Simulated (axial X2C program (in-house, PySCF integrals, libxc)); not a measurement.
# Run report: CB⁺, relativistic diatomic calculation

System: CB⁺, single determinant with Ω = 0 (not the lowest found). The distance is the PBE0 minimum at charge 1.
Method: expectation values, HF and Kohn-Sham, two-component X2C with atomic mean-field Coulomb and Gaunt terms, C dyall-v3z, B dyall-v3z (cores contracted) (axial X2C program (in-house, PySCF integrals, libxc)).

The input:
```
{"zs": [6, 5], "q": 1, "bas": ["dyall-v3z", "dyall-v3z"], "r0": 1.45, "levels": ["PBE0", "HF", "r2SCAN", "B3LYP", "BP86"], "nst": 3}
```

The line is the task of a batch: nuclear charges, charge, bases, the levels to run, a first guess of the distance and further settings. This report covers the levels named above. The log is that of the reference distance.

Hardware: 1 thread of Arm Neoverse V2, 112 GiB of memory available, shared host.

Launched within a batch (the task file carries these settings):
```bash
python <driver script> task.json out
```

The program's output:
```
two-component X2C + atomic mean field  PBE0
basis functions 84  fitting functions 521  grid points 4346
iter        total energy     max residual
   1        -61.445164283     1.31e+00
   2        -62.161990840     3.13e-02
   3        -62.097515477     1.26e-01
   4        -62.167406509     9.29e-03
   5        -62.167907478     1.54e-03
   6        -62.167920110     4.83e-04
   7        -62.167921031     7.44e-05
   8        -62.167921054     1.05e-05
   9        -62.167921056     3.51e-06
  10        -62.167921057     3.07e-06
converged
one-electron -101.11958890  Coulomb 36.67450651  exact exchange -2.13035181  xc functional -6.67636454  nuclear repulsion 11.08611475  atomic mean-field constant -0.00223707
```

Expectation values by level of theory:

| quantity | PBE0 | HF | r2SCAN | B3LYP | BP86 |
| --- | --- | --- | --- | --- | --- |
| effective field for an electron dipole moment (GV/cm) | – | – | – | – | – |
| field gradient at the first nucleus (a.u.) | −0.150 | −0.175 | −0.174 | −0.180 | −0.186 |
| field gradient at the second nucleus (a.u.) | 0.116 | 0.151 | 0.109 | 0.112 | 0.0997 |
| A∥/gI, first nucleus (MHz) | – | – | – | – | – |
| A∥/gI, second nucleus (MHz) | – | – | – | – | – |

Each column comes from one determinant, in a basis with contracted cores. A dash marks a value that vanishes by symmetry, wasn't computed or didn't converge. The spread over the levels shows only part of the uncertainty.

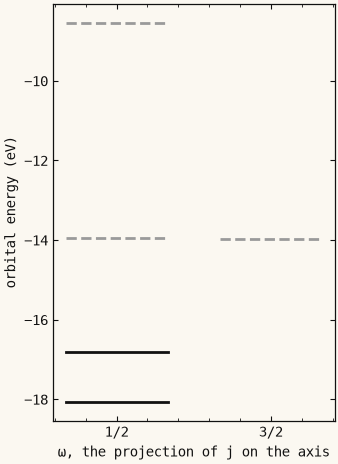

**Figure 1.** Orbital energies (PBE0) near the frontier at 1.43 Å, filled (solid) and empty (dashed); the Kramers partners at −ω are degenerate and not drawn. The highest filled spinor (1/2; 57 % C p, 38 % B p) lies at −16.80 eV, the lowest empty one (3/2; 53 % C p, 42 % B p) at −13.97 eV.

Results in brief:

```
   quantity      value
    outcome  converged
  wall time     0.62 s
peak memory    0.2 GiB
```
